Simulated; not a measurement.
# Barriers and T(E) in SiC/ZrN, part 4 of 6

Wanted: barrier heights, local density of states and T(E) for SiC/ZrN. The semiconductor is SiC zinc blende(111), undoped, with its far face capped by hydrogen, and the metal is ZrN rock salt(111), in direct contact. After relaxation the nearest pair at the metal is N–Si at 1.75 Å, along the normal. The common net has a side of 3.097 Å, which strains the semiconductor by +0.0 % and the metal by -4.8 %, against typed lattice constants near PBE's. The first steps treat the bulk crystals alone.

PBE DFT, plane waves, PAW files (the session's first sound run).

So far. Step 4 (Relaxing the interfaces): The largest force component on a free atom ends at 0.024 eV/Å. The work functions of the outer faces are 3.47 and 7.22 eV.

## Step 5: T(E) from the semiconductor into the metal, atomic planes in the barrier 6, gap between the electrodes 9.33 Å

This step: PBE DFT, plane waves, PAW files; ballistic transmission by layer matching between semi-infinite leads.

System of this step: SiC/ZrN. The cell holds 45 atoms: 13 C, 13 Si, 9 N, 9 Zr and 1 H. Its edges and angles: a = 3.097 Å, b = 3.097 Å, c = 84.977 Å, α = 90.0°, β = 90.0°, γ = 120.0°. Regions: left electrode, 20 atoms (10 C and 10 Si); barrier, 6 atoms (3 C and 3 Si); right electrode, 18 atoms (9 N and 9 Zr). Vacuum lies along c.

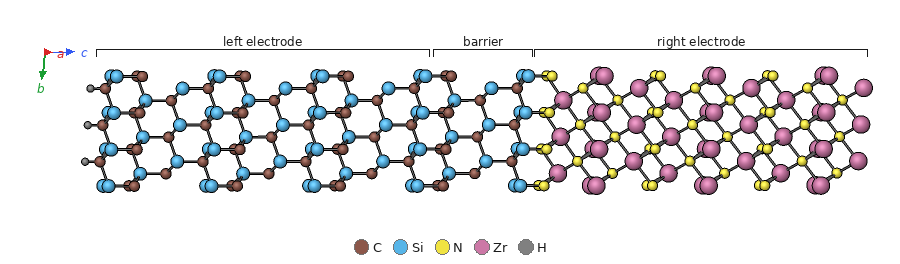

The cell of this step (carbon brown, silicon blue, nitrogen yellow, zirconium pink, hydrogen grey). 1×3×1 cells are drawn. Some periodic images of atoms are drawn too.

The semiconductor is one lead and the metal the other. The lead's open channels mark its band edges against the Fermi level.

Input file input.yaml:

```yaml
crystal:
  lattice:
    - [3.097, 0.0, 0.0]
    - [-1.5485, 2.6820806755, 0.0]
    - [0.0, 0.0, 84.9772554298]
  atoms:
    - { symbol: C, position: [0.66666667, 0.33333333, 0.1776946069] }
    - { symbol: Si, position: [0.0, 0.0, 0.1851331778] }
    - { symbol: C, position: [0.0, 0.0, 0.2074516568] }
    - { symbol: Si, position: [0.33333333, 0.66666667, 0.2148902277] }
    - { symbol: C, position: [0.33333333, 0.66666667, 0.2372087067] }
    - { symbol: Si, position: [0.66666667, 0.33333333, 0.2446472776] }
    - { symbol: C, position: [0.66666667, 0.33333333, 0.2669657566] }
    - { symbol: Si, position: [0.0, 0.0, 0.2744043275] }
    - { symbol: C, position: [0.0, 0.0, 0.2967228065] }
    - { symbol: Si, position: [0.33333333, 0.66666667, 0.3041613774] }
    - { symbol: C, position: [0.33333333, 0.66666667, 0.3264798564] }
    - { symbol: Si, position: [0.66666667, 0.33333333, 0.3339184273] }
    - { symbol: C, position: [0.66666667, 0.33333333, 0.3562369064] }
    - { symbol: Si, position: [0.0, 0.0, 0.3636754772] }
    - { symbol: C, position: [0.0, 0.0, 0.3859939563] }
    - { symbol: Si, position: [0.33333333, 0.66666667, 0.3934325271] }
    - { symbol: C, position: [0.33333333, 0.66666667, 0.4157510062] }
    - { symbol: Si, position: [0.66666667, 0.33333333, 0.423189577] }
    - { symbol: C, position: [0.66666667, 0.33333333, 0.4455020334] }
    - { symbol: Si, position: [0.0, 0.0, 0.4529427314] }
    - { symbol: C, position: [0.0, 0.0, 0.4752586144] }
    - { symbol: Si, position: [0.33333333, 0.66666667, 0.4826964006] }
    - { symbol: C, position: [0.33333333, 0.66666667, 0.5050131246] }
    - { symbol: Si, position: [0.66666667, 0.33333333, 0.5124542416] }
    - { symbol: C, position: [0.66666667, 0.33333333, 0.5347889162] }
    - { symbol: Si, position: [0.0, 0.0, 0.5421230024] }
    - { symbol: "N", position: [0.0, 0.0, 0.5627518991] }
    - { symbol: Zr, position: [0.33333333, 0.66666667, 0.5771223087] }
    - { symbol: "N", position: [0.66666667, 0.33333333, 0.5918865717] }
    - { symbol: Zr, position: [0.0, 0.0, 0.6081108025] }
    - { symbol: "N", position: [0.33333333, 0.66666667, 0.6243350333] }
    - { symbol: Zr, position: [0.66666667, 0.33333333, 0.6405592641] }
    - { symbol: "N", position: [0.0, 0.0, 0.6567834948] }
    - { symbol: Zr, position: [0.33333333, 0.66666667, 0.6730077256] }
    - { symbol: "N", position: [0.66666667, 0.33333333, 0.6892319564] }
    - { symbol: Zr, position: [0.0, 0.0, 0.7054561871] }
    - { symbol: "N", position: [0.33333333, 0.66666667, 0.7216804179] }
    - { symbol: Zr, position: [0.66666667, 0.33333333, 0.7379046487] }
    - { symbol: "N", position: [0.0, 0.0, 0.7541288795] }
    - { symbol: Zr, position: [0.33333333, 0.66666667, 0.7703531102] }
    - { symbol: "N", position: [0.66666667, 0.33333333, 0.786577341] }
    - { symbol: Zr, position: [0.0, 0.0, 0.8028015718] }
    - { symbol: "N", position: [0.33333333, 0.66666667, 0.8190258026] }
    - { symbol: Zr, position: [0.66666667, 0.33333333, 0.8352500333] }
    - { symbol: H, position: [0.66666667, 0.33333333, 0.1647499667] }
kpoints:
  mp_grid: { grid: [12, 12, 1] }
scf:
  occupations: { method: fermi_dirac, width: 0.1 }
  max_iter: 150
hamiltonian:
  xc: pbe
efield:
  axis: 3
  dipole_correction: true
output:
  transmission:
    kmesh: [18, 18]
    e_range: [-2.5, 2.5]
    de: 0.05
    leads: [[8, 10], [35, 37]]
  dos: { projected: true, e_range: [-6, 5], de: 0.05 }
  write_potential: true
  write_density: true
  volumetric_format: npy
  elf: true
```

The run is started by

```sh
$ dft run input.yaml --threads 4 --pin off --max-ram 12288MiB --backend cpu --events-out ev --progress --plain --runs-dir out
```

Numbers of over 12 decimals in the logs are rounded to 6 here.

The program printed:

```text
[...]
Crystal: 45 atoms, lattice volume = 705.855 Å³
Basis set: ecut = 420 eV, 13747 PW (Γ)
Bands: 174, of which v1, the nominal top of the filled ones, is band 129 counted from 1 (128 counted from 0)
Symmetry: 6 space group operations
[...]
k-points: 19 of 144 (time reversal used)
[...]
SCF iter   1: F=—  HF=-52687.815317 eV  |F-HF|=—  |Δ(HF+E_count)|=         —  Δρ=9.52e-3  dr2=9.15e1  ethr=1.77e-3  p=-0.110 e·Å  D=-2.82e-2 V/Å  ΔV_dip=2.40 eV  dr2_dipole=2.26e1  V_vac-E_F(+/−)=5.60/3.20 eV  ⟨swp⟩=8.7  Hψ=17502  notcnv=0  defer=217
[...]
SCF iter  18: F=-52687.339222 eV  HF=-52687.339222 eV  |F-HF|=1.04e-8  |Δ(HF+E_count)|=   1.09e-8  Δρ=1.17e-6  dr2=2.17e-8  ethr=3.88e-11  p=-0.045 e·Å  D=-1.15e-2 V/Å  ΔV_dip=0.98 eV  dr2_dipole=2.26e-9  V_vac-E_F(+/−)=4.50/3.52 eV  ⟨swp⟩=32.4  Hψ=15154  notcnv=0
the search or the solves at the SCF's close may have found levels that the self-consistency loop had missed (the run counts none). By its estimate they hold under 1e-12 electrons; where the run keeps them, the occupations were computed again with them
SCF 1 converged in 18 iterations: F = -52687.339222 eV  dr2 = 2.17e-8
[...]
transmission: 204 of 2035 steps passed
transmission: 408 of 2035 steps passed
[...]
transmission: 2035 of 2035 steps passed
WARN: The output density's exchange-correlation potential varies sharply where the density is thin. Do not read a vacuum level from v_tot or v_xc, or from such a field of the output density. On a cell that repeats whose density bears no net charge and no dipole along the vacuum's axis use v_es (v_loc + v_h of the components); under efield.dipole_correction with no amplitude use v_es + v_field, which holds any externa [...]
SCF converged after 18 iterations
Free energy (F): -52687.339222 eV
[...]
Internal energy: -52687.114661 eV  (E = F + TS)
E sigma→0 (E₀):  -52687.226942 eV
Entropy (-TS):   -0.224561 eV (-4.990 meV/atom)
Fermi energy:    8.012287 eV
Dipole field:    D = -0.011469 V/Å  (p = -0.044737 e·Å, saw-weighted, corrected)
Work function:   Φ+ = 4.4948 eV   Φ− = 3.5203 eV
[...]
--- Band table (eV; the first three rows and the last of 19) ---
  k-point 0: bands = [... 125 lower, 7.3769, 7.4510, 7.7719, 8.0450, 8.0450, 8.2304, 8.2907, 8.2907, ... 41 higher]
  k-point 1: bands = [... 125 lower, 7.3078, 7.4625, 7.6645, 7.9287, 8.1379, 8.2239, 8.3076, 8.4524, ... 41 higher]
  k-point 2: bands = [... 125 lower, 7.0605, 7.1090, 7.4166, 7.8232, 8.0458, 8.3638, 8.5493, 8.7649, ... 41 higher]
  k-point 18: bands = [... 125 lower, 7.9870, 8.9702, 9.0169, 9.0183, 9.1152, 9.1591, 9.1592, 9.4610, ... 41 higher]
--- Transmission ---
  basis      : 73 plane waves across, 55 finite elements along
  points     : 37, standing for a mesh of 18 x 18
  energies   : 101 from -2.500000 to 2.500000 eV about the Fermi level, 0.050000 eV apart; the leads are filled to 0.000000 eV, and channels, transmission and decay are at 0.000000 eV
  crystal 0  : C1Si1, at the sites [8, 10], period 2.5287 Å, over 32.87 Å; its Hamiltonian steps by up to 2.2 meV
    offset         : up to 0.0000 Å between an atom of the period and one for which it stands
    channels       : 0.000000e0 a spin
    conductance    : none, the energies end too early or step too widely for 300 K: set another output.transmission.e_range or a lower de, or, where they end at an eighth of basis.ecutwfc, a higher one
    slowest decay  : 0.1809 /Å at (0.0000, 0.0000)
  crystal 1  : Zr1N1, at the sites [35, 37], period 2.7574 Å, over 22.06 Å; its Hamiltonian steps by up to 22.1 meV
[...]
channels       : 1.129630e0 a spin
[...]
slowest decay  : 0.0802 /Å at (0.2778, 0.2778)
  junction   : crystal 0 to crystal 1, 31.54 to 59.77 Å
    transmission   : 0.000000e0 a spin
[...]
```

Wall time 6.1 min (4 threads of Arm Neoverse V1, shared host); peak memory 4.1 GiB.

Numbers from this step:

* free energy: -52687.3392 eV
* Fermi energy: 8.012 eV
* level to which the leads are filled: 0 eV from the Fermi level
* transmission at the Fermi level (a spin, zone mean): 0
* channels of the lower lead: 0
* channels of the upper lead: 1.130
* potential step in the lower lead: 2.2 meV
* potential step in the upper lead: 22.1 meV
* work function, upper face: 4.495 eV
* work function, lower face: 3.520 eV
* dipole moment: -0.04474 e·Å
* dipole field: -0.01147 V/Å

One spin. Table of transmission, zone mean by energy, zero at the Fermi level:

| energy (eV) | transmission, zone mean |
| --- | --- |
| -2.500 | 0.165 |
| -2.150 | 0.245 |
| -2.000 | 0.238 |
| -1.900 | 0.246 |
| -1.500 | 0.0862 |
| -1.000 | 0.0277 |
| -0.500 | 0 |
| 0.000 | 0 |
| 0.500 | 0 |
| 1.000 | 0.00780 |
| 1.500 | 0.0448 |
| 2.000 | 0.162 |
| 2.500 | 0.125 |

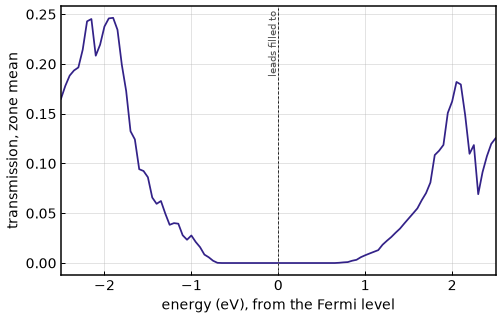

Transmission, zone mean against energy.

One spin. Open channels, zone mean against energy, zero at the Fermi level:

| energy (eV) | lower lead | upper lead |
| --- | --- | --- |
| -2.5000 | 1.65 | 0.201 |
| -2.2500 | 1.56 | 0.287 |
| -2.0000 | 1.35 | 0.417 |
| -1.7500 | 1.13 | 0.454 |
| -1.5000 | 0.75 | 0.583 |
| -1.2500 | 0.472 | 0.694 |
| -1.0000 | 0.324 | 0.772 |
| -0.7500 | 0.0648 | 0.957 |
| -0.5000 | 0 | 1.03 |
| -0.2500 | 0 | 1.05 |
| 0.0000 | 0 | 1.13 |
| 0.2500 | 0 | 1.35 |
| 0.5000 | 0 | 1.44 |
| 0.7500 | 0.00926 | 1.61 |
| 1.0000 | 0.0648 | 1.59 |
| 1.2500 | 0.120 | 1.65 |
| 1.5000 | 0.176 | 1.81 |
| 1.7500 | 0.231 | 1.65 |
| 2.0000 | 0.306 | 1.77 |
| 2.2500 | 0.361 | 1.96 |
| 2.5000 | 0.528 | 1.81 |

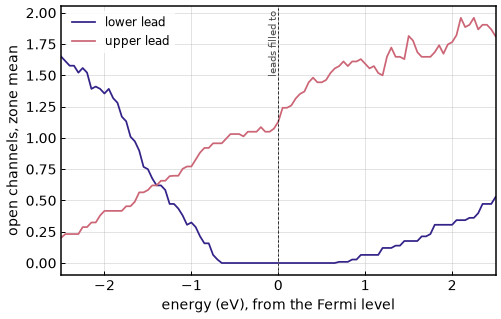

Open channels, zone mean against energy.

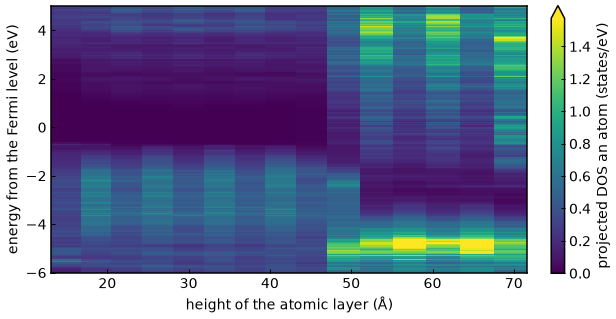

Projected DOS an atom over height of the atomic layer and energy from the Fermi level. Layers: H C Si C Si C Si C Si C Si C Si C Si C Si C Si C Si C Si C Si C Si N Zr N Zr N Zr N Zr N Zr N Zr N Zr N Zr N Zr; projections on atoms miss part of the total, and the computed bands can run out at the top of the range; a column is the mean of 3 neighbouring layers, the last of those left over.

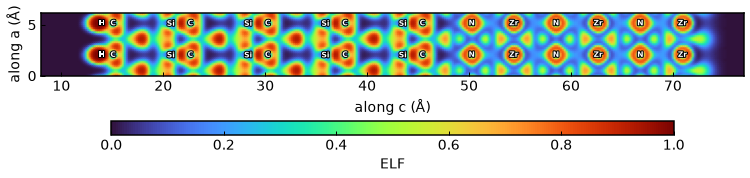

ELF in the ca plane at fractional y = 0.333, with atoms of C and Si and N and Zr and H within 0.2 Å of it. It is the smooth field of the valence electrons, not physical close to the nuclei. The far vacuum is left out of the map.

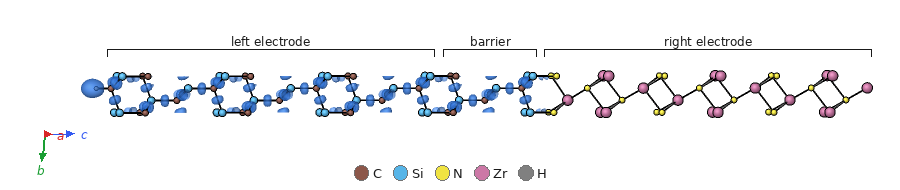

Surface of ELF = 0.85. H lies hidden behind other atoms in this view.

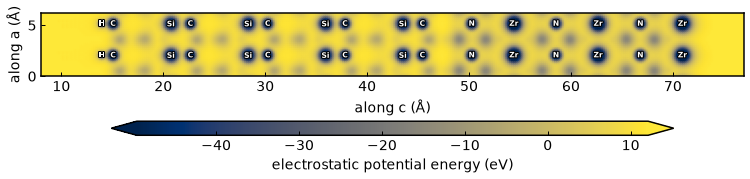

Electrostatic potential energy in the ca plane at fractional y = 0.333, with atoms of C and Si and N and Zr and H within 0.2 Å of it. With pseudopotentials it is smooth inside the atoms' cores, unlike the true potential. The far vacuum is left out of the map.

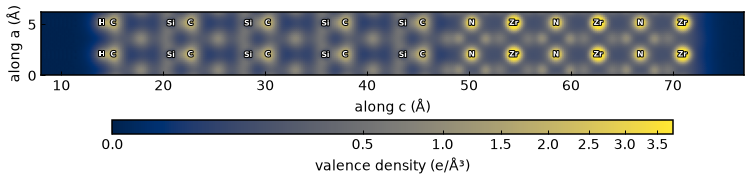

Valence density in the ca plane at fractional y = 0.333, with atoms of C and Si and N and Zr and H within 0.2 Å of it. It is the smooth field of the valence electrons, not physical close to the nuclei. The colour scale is stretched toward low values. The far vacuum is left out of the map.

The semiconductor's channels close between -0.70 and +0.70 eV. In the worse lead the potential repeats within 22 meV, which the program lets pass.

(Continued in part 5 of 6.)

[Logs are printed without paths, hosts, clocks, repeated set-up lines and the standing remarks that a program may print on its own settings, such as how far it seeks lower states.]

[Hosts, paths, dates, database ids (printed as entryN), source tags and the programs' standing remarks are cut or masked in the printed files.]
